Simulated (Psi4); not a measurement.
**C2H6 (ethane): B3LYP/6-31G(d) (spherical functions)**

Aim: the vertical ionisation energy of C2H6 (ethane) at B3LYP/6-31G* (spherical functions), from 2 runs. 

Program for the calculation: Psi4 1.11.

4 further runs of the same task are left out: 4 that didn't finish.

## (1) The structure to begin with

C2H6: 8 atoms, total charge 0, spin state singlet. As SMILES, `CC`. The shape is that of a PBE0-D4/def2-TZVP optimisation.

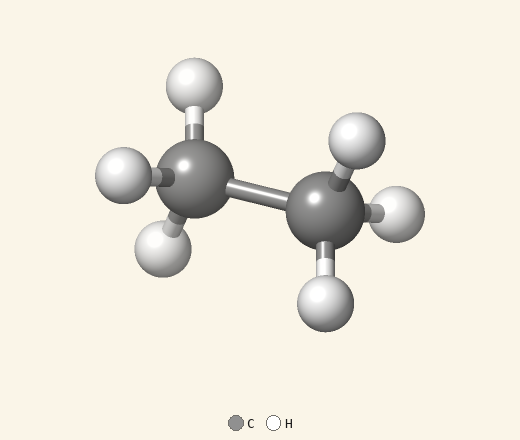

Viewed from a chosen angle; carbon grey, hydrogen white.

## (2) The energy at B3LYP/6-31G(d) (spherical functions)

Input file c2h6.xyz:

```xyz
8
C2H6
C     -0.326800     0.132200    -0.672500
C      0.326800    -0.132200     0.672500
H      0.070500    -0.529600    -1.445900
H     -1.407100    -0.025700    -0.629000
H     -0.158600     1.160200    -1.002400
H     -0.070400     0.529600     1.445900
H      1.407100     0.025600     0.628900
H      0.158500    -1.160100     1.002500
```

Input file c2h6.py:

```python
import psi4

psi4.set_memory('1600 MB')
psi4.set_num_threads(1)
psi4.core.set_output_file('c2h6.out', False)

with open('c2h6.xyz') as f:
    atoms = ''.join(f.readlines()[2:])
mol = psi4.geometry('0 1\n' + atoms + 'symmetry c1')

psi4.set_options({
    'basis': '6-31G*',
    'reference': 'rks',
    'puream': True,
    'e_convergence': 1e-09,
    'd_convergence': 1e-08,
    'scf_type': 'pk',
    'dft_radial_points': 99,
    'dft_spherical_points': 590,
})

e_tot, wfn = psi4.energy("b3lyp", return_wfn=True)
psi4.oeprop(wfn, "QUADRUPOLE", "LOWDIN_CHARGES", "DIPOLE", title="B3LYP")
print('E =', round(e_tot, 9))
for k, v in sorted(psi4.core.scalar_variables().items()):
    print(f'{k:45s} {v:18.10f}')
```

Launch:

```sh
$ python c2h6.py
```

c2h6.out, shortened:

```text
[...]
  Running in c1 symmetry.
[...]
  Nuclear repulsion =   42.328529513041303
[...]
  Multiplicity = 1
[...]
  Nalpha       = 9
  Nbeta        = 9
[...]
    Number of basis functions: 40
[...]
   @RKS iter   1:   -79.57941065102936   -2.70910e-01   1.69646e-02 ADIIS/DIIS
[...]
   @RKS iter   9:   -79.82888637905447   -1.26477e-12   5.44634e-10 DIIS
[...]
    Orbital Energies [Eh]
    ---------------------
    Doubly Occupied:
       1A    -10.162430     2A    -10.162279     3A     -0.750233
       4A     -0.612264     5A     -0.431735     6A     -0.431721
       7A     -0.364844     8A     -0.339597     9A     -0.339577
[...]
  @RKS Final Energy:   -79.82888637905447
   => Energetics <=
    Nuclear Repulsion Energy =             42.3285295130413033
    One-Electron Energy =                -189.4923983172524800
    Two-Electron Energy =                  77.9489692567837835
    DFT Exchange-Correlation Energy =     -10.6139868316270718
    Empirical Dispersion Energy =           0.0000000000000000
    VV10 Nonlocal Energy =                  0.0000000000000000
    Total Energy =                        -79.8288863790544667
[...]
 Multipole Moments:
 ------------------------------------------------------------------------------------
     Multipole            Electronic (a.u.)      Nuclear  (a.u.)        Total (a.u.)
 ------------------------------------------------------------------------------------
 L = 1.  Multiply by 2.5417464519 to convert [e a0] to [Debye]
 Dipole X            :         -0.0000051            0.0000000           -0.0000051
 Dipole Y            :         -0.0000107           -0.0000000           -0.0000107
 Dipole Z            :          0.0000216            0.0000000            0.0000216
 Magnitude           :                                                    0.0000246
 L = 2.  Multiply by 1.3450342976 to convert [e a0^2] to [Debye ang]
 Quadrupole XX       :        -29.9327340           18.9325084          -11.0002256
 Quadrupole XY       :          3.2039216           -3.1738035            0.0301181
[...]
```

Standard output:

```text
E = -79.828886379
CURRENT ENERGY                                    -79.8288863791
CURRENT REFERENCE ENERGY                          -79.8288863791
DD SOLVATION ENERGY                                 0.0000000000
DFT FUNCTIONAL TOTAL ENERGY                       -79.8288863791
DFT TOTAL ENERGY                                  -79.8288863791
DFT VV10 ENERGY                                     0.0000000000
DFT XC ENERGY                                     -10.6139868316
GRID ELECTRONS ALPHA                                9.0000000807
GRID ELECTRONS BETA                                 9.0000000807
GRID ELECTRONS TOTAL                               18.0000001614
NUCLEAR REPULSION ENERGY                           42.3285295130
ONE-ELECTRON ENERGY                              -189.4923983173
PCM POLARIZATION ENERGY                             0.0000000000
PE ENERGY                                           0.0000000000
SCF ITERATION ENERGY                              -79.8288863791
SCF ITERATIONS                                      9.0000000000
SCF TOTAL ENERGY                                  -79.8288863791
TWO-ELECTRON ENERGY                                77.9489692568
XC GRID RADIAL POINTS                              99.0000000000
XC GRID SPHERICAL POINTS                          590.0000000000
XC GRID TOTAL POINTS                           442073.0000000000
```

Run time: 5.4 s. Hardware: 1 thread of AMD EPYC 9R45 (Zen 5), shared host; peak memory 0.75 GiB.

## (3) The doublet cation: energy and gradient at UB3LYP/6-31G(d) (spherical functions)

c2h6.xyz is that of step 2.

Input file c2h6_ase.py:

```python
import numpy as np
from ase.calculators.psi4 import Psi4
from ase.io import read

atoms = read('c2h6.xyz')
calc = Psi4(atoms=atoms, method='b3lyp', basis='6-31G*', memory='1600MB', num_threads=1, charge=1, multiplicity=2, label='c2h6', reference='uks')
calc.psi4.set_options({'puream': True, 'e_convergence': 1e-09, 'd_convergence': 1e-08, 'scf_type': 'pk', 'dft_radial_points': 99, 'dft_spherical_points': 590, 'maxiter': 100})
atoms.calc = calc

forces = atoms.get_forces()
print(f'energy: {atoms.get_potential_energy():.6f} eV')
print('forces / eV A^-1')
print(np.round(forces, 5))
```

Launch:

```sh
$ python c2h6_ase.py
```

c2h6.dat, shortened:

```text
[...]
  Running in c1 symmetry.
[...]
  Nuclear repulsion =   42.328529513041303
[...]
  Multiplicity = 2
[...]
  Nalpha       = 9
  Nbeta        = 8
[...]
    Number of basis functions: 40
[...]
   @UKS iter   1:   -79.27410786650969    3.43927e-02   1.12065e-02 ADIIS/DIIS
[...]
   @UKS iter  20:   -79.38149765342450   -3.26850e-12   9.26952e-09 DIIS
[...]
   @S^2 Observed:                7.528235489E-01
[...]
  @UKS Final Energy:   -79.38149765342450
   => Energetics <=
    Nuclear Repulsion Energy =             42.3285295130413033
    One-Electron Energy =                -184.0659425025178848
    Two-Electron Energy =                  72.6713612087539786
    DFT Exchange-Correlation Energy =     -10.3154458727018969
    Empirical Dispersion Energy =           0.0000000000000000
    VV10 Nonlocal Energy =                  0.0000000000000000
    Total Energy =                        -79.3814976534245034
[...]
 Multipole Moments:
 ------------------------------------------------------------------------------------
     Multipole            Electronic (a.u.)      Nuclear  (a.u.)        Total (a.u.)
 ------------------------------------------------------------------------------------
 L = 1.  Multiply by 2.5417464519 to convert [e a0] to [Debye]
 Dipole X            :          0.0000187            0.0000000            0.0000187
 Dipole Y            :          0.0000032           -0.0000000            0.0000032
 Dipole Z            :         -0.0000043            0.0000000           -0.0000043
 Magnitude           :                                                    0.0000194
[...]
  -Total Gradient:
     Atom            X                  Y                   Z
    ------   -----------------  -----------------  -----------------
       1       -0.000029352924    -0.025511945559    -0.082158500122
       2        0.000040154566     0.025507362809     0.082177286585
       3       -0.003857910482     0.015053918358     0.035257520345
       4        0.009706225616     0.023760115783     0.004369120177
       5       -0.021459042636    -0.005852792812     0.013755779605
       6        0.003858435496    -0.015075814218    -0.035270208121
       7       -0.009717785302    -0.023762365352    -0.004372632275
       8        0.021459275908     0.005881520884    -0.013758366457
[...]
```

The script printed:

```text
energy: -2160.080576 eV
forces / eV A^-1
[[ 1.51000e-03  1.31188e+00  4.22476e+00]
 [-2.06000e-03 -1.31164e+00 -4.22573e+00]
 [ 1.98380e-01 -7.74100e-01 -1.81301e+00]
 [-4.99110e-01 -1.22179e+00 -2.24670e-01]
 [ 1.10347e+00  3.00960e-01 -7.07350e-01]
 [-1.98410e-01  7.75230e-01  1.81367e+00]
 [ 4.99710e-01  1.22191e+00  2.24850e-01]
 [-1.10348e+00 -3.02440e-01  7.07480e-01]]
```

Wall time 16 s (1 thread of AMD EPYC 9R45 (Zen 5), shared host); peak memory 0.77 GiB.

## (4) What came out

Level: B3LYP/6-31G* (spherical functions).

| quantity | value |
| --- | --- |
| singlet C2H6: total energy | -79.82889 Eh |
| singlet C2H6: dipole moment | 0.00 D |
| singlet C2H6: HOMO energy | -9.24 eV |
| singlet C2H6: LUMO energy | 2.87 eV |
| singlet C2H6: HOMO–LUMO gap | 12.11 eV |
| doublet cation: total energy | -79.38150 Eh |
| doublet cation: HOMO energy (highest over α and β) | -16.80 eV |
| doublet cation: LUMO energy (lowest over α and β) | -15.11 eV |
| doublet cation: ⟨S²⟩ | 0.753 |
| doublet cation: largest force on an atom | 4.425 eV/Å |
| vertical ionisation energy (to the doublet cation) | 12.174 eV |

Removing an electron at fixed nuclei costs 12.17 eV (1175 kJ/mol). The negative HOMO energy of the first species, 9.24 eV, lies 2.93 eV below that difference.
